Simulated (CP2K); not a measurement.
**A workflow on CH4BNO (SMILES [H]/N=C/OB)**

We compute a geometry optimisation (GFN2-xTB), then a structure relaxation (GFN2-xTB), then a structure relaxation (GFN2-xTB), then a structure relaxation (GFN2-xTB), then a structure relaxation (GFN2-xTB), then a geometry optimisation (GFN2-xTB) of CH4BNO. 

The results are computed with CP2K 2026.2.

**1. The system as given**

The species is CH4BNO (8 atoms), meant as a singlet with charge 0. SMILES: `[H]/N=C/OB`. One bond was lengthened or shortened from a relaxed shape. The run starts from this shape.

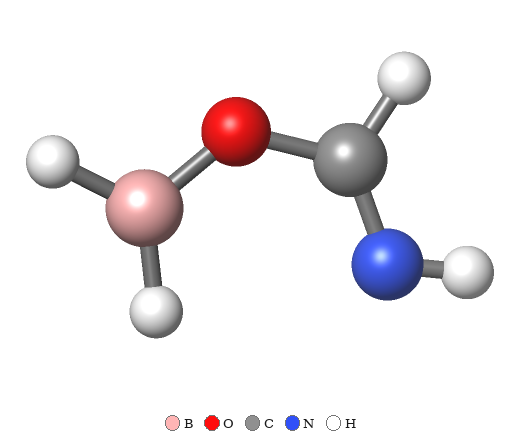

Viewed from a chosen angle; boron pink, oxygen red, carbon grey, nitrogen blue, hydrogen white.

**2. A structure relaxation at GFN2-xTB (held atoms (8, 4), held value 0.9121 angstrom, restraint k 0.5 a.u.) (run 1)**

Contents of calc.inp:

```
&GLOBAL
   PROJECT_NAME calc
   RUN_TYPE GEO_OPT
   PRINT_LEVEL LOW
&END
&MOTION
   &GEO_OPT
      OPTIMIZER LBFGS
      MAX_ITER 100
      MAX_FORCE 0.001
      RMS_FORCE 6.7E-04
   &END
   &CONSTRAINT
      &COLLECTIVE
         COLVAR 1
         INTERMOLECULAR T
         TARGET [angstrom] 0.9121
         &RESTRAINT
            K 0.5
         &END
      &END
   &END
   &PRINT
      &TRAJECTORY
         &EACH
            GEO_OPT 1
         &END
      &END
      &FORCES ON
         &EACH
            GEO_OPT 1
         &END
      &END
      &RESTART OFF
      &END
      &RESTART_HISTORY OFF
      &END
   &END
&END
&FORCE_EVAL
   METHOD Quickstep
   &DFT
      &QS
         METHOD XTB
         EPS_DEFAULT 1.0E-10
         &XTB
            GFN_TYPE TBLITE
            &TBLITE
               METHOD GFN2
            &END
            CHECK_ATOMIC_CHARGES F
         &END
      &END
      &POISSON
         PERIODIC NONE
         POISSON_SOLVER ANALYTIC
      &END
      &SCF
         SCF_GUESS ATOMIC
         EPS_SCF 1.0E-06
         MAX_SCF 150
         ADDED_MOS 4
         &DIAGONALIZATION
            ALGORITHM STANDARD
         &END
         &MIXING
            METHOD DIRECT_P_MIXING
            ALPHA 0.4
         &END
         &SMEAR ON
            METHOD FERMI_DIRAC
            ELECTRONIC_TEMPERATURE [K] 300
         &END
      &END
      &PRINT
         &MOMENTS
            PERIODIC F
            REFERENCE COM
            MAX_MOMENT 1
         &END
         &MULLIKEN OFF
         &END
         &HIRSHFELD OFF
         &END
      &END
   &END
   &SUBSYS
      &CELL
         ABC 15.3 16.8 13.2
         PERIODIC NONE
      &END
      &COORD
         UNIT bohr
         B     -1.2140224     2.3218044    -0.3639858
         O      0.9174942     1.1793705     0.4380517
         C      1.3747701    -1.3096067     0.4805895
         N     -0.1851799    -2.9426891    -0.2213493
         H     -2.9531563     1.1962647    -1.1463135
         H     -1.1627919     4.5277006    -0.2063638
         H      3.2906689    -1.6665003     1.2143134
         H      0.3430231    -4.5790710    -0.1025176
      &END
      &TOPOLOGY
         &CENTER_COORDINATES
         &END
      &END
      &COLVAR
         &DISTANCE
            ATOMS 8 4
         &END
      &END
   &END
&END
```

On the command line:

```bash
$ OMP_NUM_THREADS=1 cp2k.psmp -i calc.inp > calc.out 2>&1
```

What it wrote:

```text
CP2K| version string:                                       CP2K version 2026.2
[...]
 GLOBAL| Method name                                                        CP2K
[...]
 GLOBAL| Run type                                                        GEO_OPT
[...]
                             - Atoms:                                          8
[...]
                             - Spherical basis functions:                     20
[...]
 Number of electrons:                                                         22
[...]
  *** SCF run converged in    19 steps ***
[...]
 ENERGY| Total FORCE_EVAL ( QS ) energy [hartree]            -12.399262568854152
[...]
 OPT| Step number                                                              1
[...]
 OPT| Total energy [hartree]                                      -12.4027297658
[...]
 OPT| Step number                                                              6
[...]
 OPT| Total energy [hartree]                                      -12.4031263129
[...]
 OPT| Step number                                                              7
[...]
 OPT| Total energy [hartree]                                      -12.4031335379
[...]
 ***                    GEOMETRY OPTIMIZATION COMPLETED                      ***
[...]
  *** SCF run converged in     1 steps ***
[...]
  Fermi energy:                                                -0.30141264608463
[...]
 TB_DIPOLE| Moment [Debye]          0.35900008      -0.26796627       0.11685552
 TB_DIPOLE| Derivative [a.u.]       0.00000000       0.00000000       0.00000000
 ENERGY| Total FORCE_EVAL ( QS ) energy [hartree]            -12.403133537882741
[...]
```

Wall time 1.2 s (1 thread of Intel Xeon Platinum 8488C (Sapphire Rapids), shared host); peak memory 0.19 GiB.

Steps, from the record of the run:

```tsv
step	energy from the first frame kept (eV)
1	0.0000
2	-0.0059
3	-0.0070
4	-0.0086
5	-0.0099
6	-0.0108
7	-0.0110
8	-0.0110
```

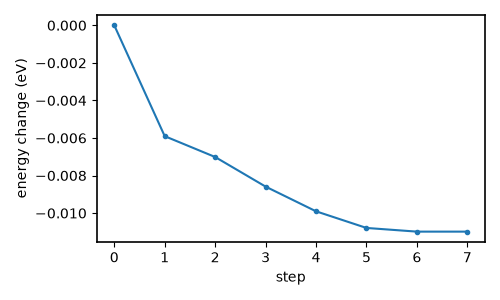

Energy along the run.

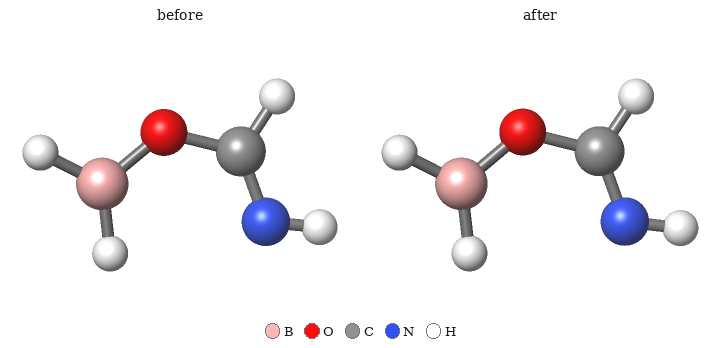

Before and after, at one scale.

After the run. Bond lengths: B1–O2 1.349 Å, O2–C3 1.338 Å, C3–N4 1.251 Å, B1–H5 1.172 Å, B1–H6 1.169 Å, C3–H7 1.102 Å, N4–H8 0.947 Å. Angles: B1–O2–C3 126.2°, O2–C3–N4 124.0°, O2–B1–H5 122.8°, O2–B1–H6 113.7°, O2–C3–H7 110.2°, N4–C3–H7 125.8°, C3–N4–H8 116.8°, H5–B1–H6 123.5°.

**3. A geometry optimisation at GFN2-xTB (held atoms (8, 4), held value 0.9628 angstrom, restraint k 0.5 a.u.) (run 2)**

Contents of gas.inp:

```
&GLOBAL
 PROJECT_NAME gas
 RUN_TYPE GEO_OPT
 PRINT_LEVEL LOW
&END GLOBAL

&FORCE_EVAL
 METHOD Quickstep
 &DFT
  CHARGE 0
  MULTIPLICITY 1
  &QS
   METHOD XTB
   EPS_DEFAULT 1.0E-10
   &XTB
    GFN_TYPE TBLITE
    &TBLITE
     METHOD GFN2
    &END TBLITE
    CHECK_ATOMIC_CHARGES F
   &END XTB
  &END QS
  # no periodic images
  &POISSON
   PERIODIC NONE
   POISSON_SOLVER ANALYTIC
  &END POISSON
  &SCF
   SCF_GUESS ATOMIC
   EPS_SCF 1.0E-06
   MAX_SCF 150
   ADDED_MOS 4
   &DIAGONALIZATION
    ALGORITHM STANDARD
   &END DIAGONALIZATION
   &MIXING
    METHOD DIRECT_P_MIXING
    ALPHA 0.4
   &END MIXING
   &SMEAR ON
    METHOD FERMI_DIRAC
    ELECTRONIC_TEMPERATURE [K] 300
   &END SMEAR
  &END SCF
  &PRINT
   &MOMENTS
    PERIODIC F
    REFERENCE COM
    MAX_MOMENT 1
   &END MOMENTS
   &MULLIKEN OFF
   &END MULLIKEN
   &HIRSHFELD OFF
   &END HIRSHFELD
  &END PRINT
 &END DFT
 &SUBSYS
  &CELL
   ABC [angstrom] 15.3 16.9 13.2
   PERIODIC NONE
  &END CELL
  &COORD
   UNIT bohr
   B     -1.2433831     2.4127645    -0.3705904
   O      0.8881335     1.2703306     0.4314472
   C      1.3454094    -1.2186466     0.4739849
   N     -0.2145406    -2.8517290    -0.2279539
   H     -2.9825169     1.2872247    -1.1529181
   H     -1.1921526     4.6186607    -0.2129684
   H      3.2613082    -1.5755403     1.2077088
   H      0.3430231    -4.5790710    -0.1025176
  &END COORD
  &TOPOLOGY
   &CENTER_COORDINATES
   &END CENTER_COORDINATES
  &END TOPOLOGY
  &COLVAR
   &DISTANCE
    ATOMS 8 4
   &END DISTANCE
  &END COLVAR
 &END SUBSYS
&END FORCE_EVAL

&MOTION
 &GEO_OPT
  OPTIMIZER LBFGS
  MAX_ITER 100
  MAX_FORCE 0.001
  RMS_FORCE 6.7E-04
 &END GEO_OPT
 &CONSTRAINT
  &COLLECTIVE
   COLVAR 1
   INTERMOLECULAR T
   TARGET [angstrom] 0.9628
   &RESTRAINT
    K 0.5
   &END RESTRAINT
  &END COLLECTIVE
 &END CONSTRAINT
 &PRINT
  &TRAJECTORY
   &EACH
    GEO_OPT 1
   &END EACH
  &END TRAJECTORY
  &FORCES ON
   &EACH
    GEO_OPT 1
   &END EACH
  &END FORCES
  &RESTART OFF
  &END RESTART
  &RESTART_HISTORY OFF
  &END RESTART_HISTORY
 &END PRINT
&END MOTION
```

On the command line:

```bash
$ OMP_NUM_THREADS=1 cp2k.psmp -i gas.inp > gas.out 2>&1
```

What it wrote:

```text
CP2K| version string:                                       CP2K version 2026.2
[...]
 GLOBAL| Method name                                                        CP2K
[...]
 GLOBAL| Run type                                                        GEO_OPT
[...]
                             - Atoms:                                          8
[...]
                             - Spherical basis functions:                     20
[...]
 Number of electrons:                                                         22
[...]
  *** SCF run converged in    19 steps ***
[...]
 ENERGY| Total FORCE_EVAL ( QS ) energy [hartree]            -12.406978832066265
[...]
 OPT| Step number                                                              1
[...]
 OPT| Total energy [hartree]                                      -12.4076388904
[...]
 OPT| Step number                                                              6
[...]
 OPT| Total energy [hartree]                                      -12.4077153996
[...]
 OPT| Step number                                                              7
[...]
 OPT| Total energy [hartree]                                      -12.4077173343
[...]
 ***                    GEOMETRY OPTIMIZATION COMPLETED                      ***
[...]
  *** SCF run converged in     1 steps ***
[...]
  Fermi energy:                                                -0.30151829726783
[...]
 TB_DIPOLE| Moment [Debye]          0.37644620      -0.26764736       0.12376682
 TB_DIPOLE| Derivative [a.u.]       0.00000000       0.00000000       0.00000000
 ENERGY| Total FORCE_EVAL ( QS ) energy [hartree]            -12.407717334339422
[...]
```

Wall time 1.3 s (1 thread of Intel Xeon Platinum 8488C (Sapphire Rapids), shared host); peak memory 0.19 GiB.

Steps, from the record of the run:

```tsv
step	energy from the first frame kept (eV)
1	0.0000
2	-0.0010
3	-0.0013
4	-0.0016
5	-0.0019
6	-0.0021
7	-0.0021
8	-0.0021
```

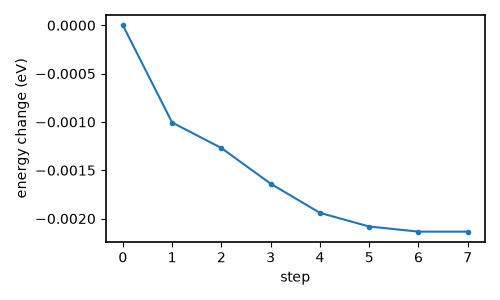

Energy along the run.

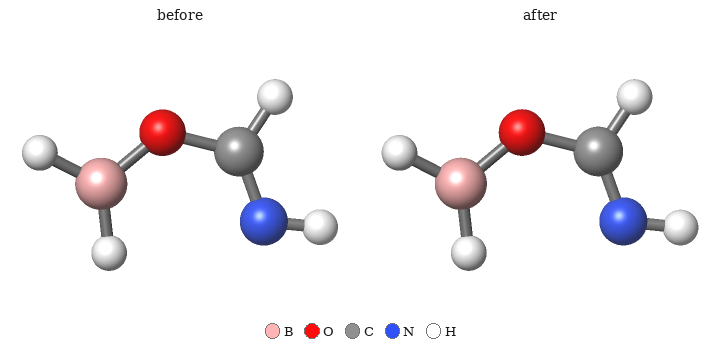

Before and after, at one scale.

After the run. Bond lengths: B1–O2 1.348 Å, O2–C3 1.339 Å, C3–N4 1.251 Å, B1–H5 1.172 Å, B1–H6 1.170 Å, C3–H7 1.102 Å, N4–H8 0.979 Å. Angles: B1–O2–C3 126.5°, O2–C3–N4 123.9°, O2–B1–H5 122.8°, O2–B1–H6 113.8°, O2–C3–H7 110.1°, N4–C3–H7 126.1°, C3–N4–H8 116.2°, H5–B1–H6 123.5°.

**4. A structure relaxation at GFN2-xTB (held atoms (8, 4), held value 1.0134 angstrom, restraint k 0.5 a.u.) (run 3)**

Contents of gas.inp:

```
&FORCE_EVAL
  METHOD QS
  &DFT
    &QS
      METHOD XTB
      EPS_DEFAULT 1.0E-10
      &XTB
        GFN_TYPE TBLITE
        &TBLITE
          METHOD GFN2
        &END TBLITE
        CHECK_ATOMIC_CHARGES F
      &END XTB
    &END QS
    &POISSON
      PERIODIC NONE
      POISSON_SOLVER ANALYTIC
    &END POISSON
    &SCF
      SCF_GUESS ATOMIC
      EPS_SCF 1.0E-06
      MAX_SCF 150
      ADDED_MOS 4
      &DIAGONALIZATION
        ALGORITHM STANDARD
      &END DIAGONALIZATION
      &MIXING
        METHOD DIRECT_P_MIXING
        ALPHA 0.4
      &END MIXING
      &SMEAR ON
        METHOD FERMI_DIRAC
        ELECTRONIC_TEMPERATURE [K] 300
      &END SMEAR
    &END SCF
    &PRINT
      &MOMENTS
        PERIODIC F
        REFERENCE COM
        MAX_MOMENT 1
      &END MOMENTS
      &MULLIKEN OFF
      &END MULLIKEN
      &HIRSHFELD OFF
      &END HIRSHFELD
    &END PRINT
  &END DFT
  &SUBSYS
    &CELL
      ABC 15.3 16.9 13.2
      PERIODIC NONE
    &END CELL
    &COORD
      UNIT bohr
      B     -1.2726871     2.5035432    -0.3771837
      O      0.8588295     1.3611093     0.4248539
      C      1.3161054    -1.1278679     0.4673916
      N     -0.2438446    -2.7609503    -0.2345471
      H     -3.0118209     1.3780034    -1.1595114
      H     -1.2214566     4.7094394    -0.2195616
      H      3.2320043    -1.4847616     1.2011156
      H      0.3430231    -4.5790710    -0.1025176
    &END COORD
    &TOPOLOGY
      &CENTER_COORDINATES
      &END CENTER_COORDINATES
    &END TOPOLOGY
    &COLVAR
      &DISTANCE
        ATOMS 8 4
      &END DISTANCE
    &END COLVAR
  &END SUBSYS
&END FORCE_EVAL

&MOTION
  &GEO_OPT
    OPTIMIZER LBFGS
    MAX_ITER 100
    MAX_FORCE 0.001
    RMS_FORCE 6.7E-04
  &END GEO_OPT
  &CONSTRAINT
    &COLLECTIVE
      COLVAR 1
      INTERMOLECULAR T
      TARGET [angstrom] 1.0134
      &RESTRAINT
        K 0.5
      &END RESTRAINT
    &END COLLECTIVE
  &END CONSTRAINT
  &PRINT
    &TRAJECTORY
      &EACH
        GEO_OPT 1
      &END EACH
    &END TRAJECTORY
    &FORCES ON
      &EACH
        GEO_OPT 1
      &END EACH
    &END FORCES
    &RESTART OFF
    &END RESTART
    &RESTART_HISTORY OFF
    &END RESTART_HISTORY
  &END PRINT
&END MOTION

&GLOBAL
  PROJECT_NAME gas
  RUN_TYPE GEO_OPT
  PRINT_LEVEL LOW
&END GLOBAL
```

On the command line:

```bash
$ OMP_NUM_THREADS=1 cp2k.psmp -i gas.inp > gas.out 2>&1
```

What it wrote:

```text
CP2K| version string:                                       CP2K version 2026.2
[...]
 GLOBAL| Method name                                                        CP2K
[...]
 GLOBAL| Run type                                                        GEO_OPT
[...]
                             - Atoms:                                          8
[...]
                             - Spherical basis functions:                     20
[...]
 Number of electrons:                                                         22
[...]
  *** SCF run converged in    19 steps ***
[...]
 ENERGY| Total FORCE_EVAL ( QS ) energy [hartree]            -12.409128745904056
[...]
 OPT| Step number                                                              1
[...]
 OPT| Total energy [hartree]                                      -12.4091289076
[...]
 ***                    GEOMETRY OPTIMIZATION COMPLETED                      ***
[...]
  *** SCF run converged in     1 steps ***
[...]
  Fermi energy:                                                -0.30158671646111
[...]
 TB_DIPOLE| Moment [Debye]          0.39152469      -0.26664463       0.13039961
 TB_DIPOLE| Derivative [a.u.]       0.00000000       0.00000000       0.00000000
 ENERGY| Total FORCE_EVAL ( QS ) energy [hartree]            -12.409128907622000
[...]
```

Wall time 1.4 s (1 thread of Intel Xeon Platinum 8488C (Sapphire Rapids), shared host); peak memory 0.19 GiB.

**5. A geometry optimisation at GFN2-xTB (held atoms (8, 4), held value 1.0641 angstrom, restraint k 0.5 a.u.) (run 4)**

Contents of job.inp:

```
&GLOBAL
  PROJECT_NAME job
  RUN_TYPE GEO_OPT
  PRINT_LEVEL LOW
&END

&FORCE_EVAL
  METHOD Quickstep
  &DFT
    &QS
      METHOD XTB
      EPS_DEFAULT 1.0E-10
      &XTB
        GFN_TYPE TBLITE
        &TBLITE
          METHOD GFN2
        &END
        CHECK_ATOMIC_CHARGES F
      &END
    &END
    &POISSON
      PERIODIC NONE
      POISSON_SOLVER ANALYTIC
    &END
    &SCF
      SCF_GUESS ATOMIC
      EPS_SCF 1.0E-06
      MAX_SCF 150
      ADDED_MOS 4
      &DIAGONALIZATION
        ALGORITHM STANDARD
      &END
      &MIXING
        METHOD DIRECT_P_MIXING
        ALPHA 0.4
      &END
      &SMEAR ON
        METHOD FERMI_DIRAC
        ELECTRONIC_TEMPERATURE [K] 300
      &END
    &END
    &PRINT
      &MOMENTS
        PERIODIC F
        REFERENCE COM
        MAX_MOMENT 1
      &END
      &MULLIKEN OFF
      &END
      &HIRSHFELD OFF
      &END
    &END
  &END
  &SUBSYS
    &CELL
      ABC 15.3 17 13.2
      PERIODIC NONE
    &END
    &COORD
      UNIT bohr
      B     -1.3020478     2.5945033    -0.3837883
      O      0.8294688     1.4520693     0.4182493
      C      1.2867448    -1.0369078     0.4607870
      N     -0.2732053    -2.6699903    -0.2411517
      H     -3.0411816     1.4689635    -1.1661160
      H     -1.2508173     4.8003995    -0.2261662
      H      3.2026436    -1.3938015     1.1945110
      H      0.3430231    -4.5790710    -0.1025176
    &END
    &TOPOLOGY
      &CENTER_COORDINATES
      &END
    &END
    &COLVAR
      &DISTANCE
        ATOMS 8 4
      &END
    &END
  &END
&END

&MOTION
  &GEO_OPT
    OPTIMIZER LBFGS
    MAX_ITER 100
    MAX_FORCE 0.001
    RMS_FORCE 6.7E-04
  &END
  &CONSTRAINT
    &COLLECTIVE
      COLVAR 1
      INTERMOLECULAR T
      TARGET [angstrom] 1.0641
      &RESTRAINT
        K 0.5
      &END
    &END
  &END
  &PRINT
    &TRAJECTORY
      &EACH
        GEO_OPT 1
      &END
    &END
    &FORCES ON
      &EACH
        GEO_OPT 1
      &END
    &END
    &RESTART OFF
    &END
    &RESTART_HISTORY OFF
    &END
  &END
&END
```

On the command line:

```bash
$ OMP_NUM_THREADS=1 cp2k.psmp -i job.inp -o job.out
```

What it wrote:

```text
CP2K| version string:                                       CP2K version 2026.2
[...]
 GLOBAL| Method name                                                        CP2K
[...]
 GLOBAL| Run type                                                        GEO_OPT
[...]
                             - Atoms:                                          8
[...]
                             - Spherical basis functions:                     20
[...]
 Number of electrons:                                                         22
[...]
  *** SCF run converged in    19 steps ***
[...]
 ENERGY| Total FORCE_EVAL ( QS ) energy [hartree]            -12.407460601553252
[...]
 OPT| Step number                                                              1
[...]
 OPT| Total energy [hartree]                                      -12.4078443944
[...]
 OPT| Step number                                                              5
[...]
 OPT| Total energy [hartree]                                      -12.4078848089
[...]
 OPT| Step number                                                              6
[...]
 OPT| Total energy [hartree]                                      -12.4078867031
[...]
 ***                    GEOMETRY OPTIMIZATION COMPLETED                      ***
[...]
  *** SCF run converged in     1 steps ***
[...]
  Fermi energy:                                                -0.30171250231843
[...]
 TB_DIPOLE| Moment [Debye]          0.40941915      -0.26604641       0.13671422
 TB_DIPOLE| Derivative [a.u.]       0.00000000       0.00000000       0.00000000
 ENERGY| Total FORCE_EVAL ( QS ) energy [hartree]            -12.407886703076537
[...]
```

It took 1.4 s on 1 thread of Intel Xeon Platinum 8488C (Sapphire Rapids), shared host; peak memory 0.19 GiB.

The path in brief:

```tsv
step	energy from the first frame kept (eV)
1	0.0000
2	-0.0003
3	-0.0007
4	-0.0009
5	-0.0011
6	-0.0012
7	-0.0012
```

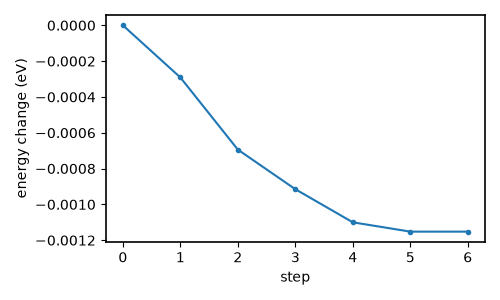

Energy along the run.

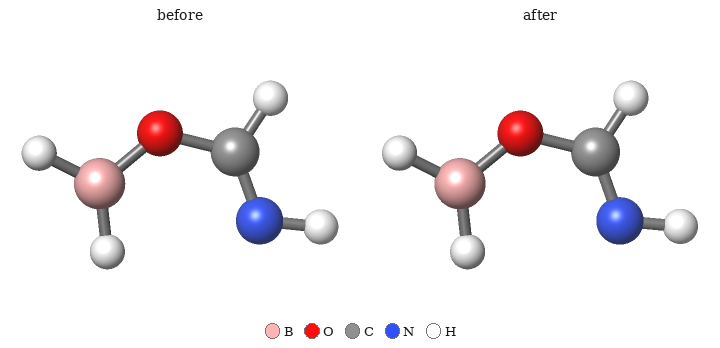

Before and after, at one scale.

After the run. Bond lengths: B1–O2 1.348 Å, O2–C3 1.340 Å, C3–N4 1.252 Å, B1–H5 1.172 Å, B1–H6 1.171 Å, C3–H7 1.101 Å, N4–H8 1.051 Å. Angles: B1–O2–C3 126.8°, O2–C3–N4 123.5°, O2–B1–H5 122.7°, O2–B1–H6 114.0°, O2–C3–H7 109.9°, N4–C3–H7 126.6°, C3–N4–H8 115.0°, H5–B1–H6 123.3°.

[end of part 1 of 2]
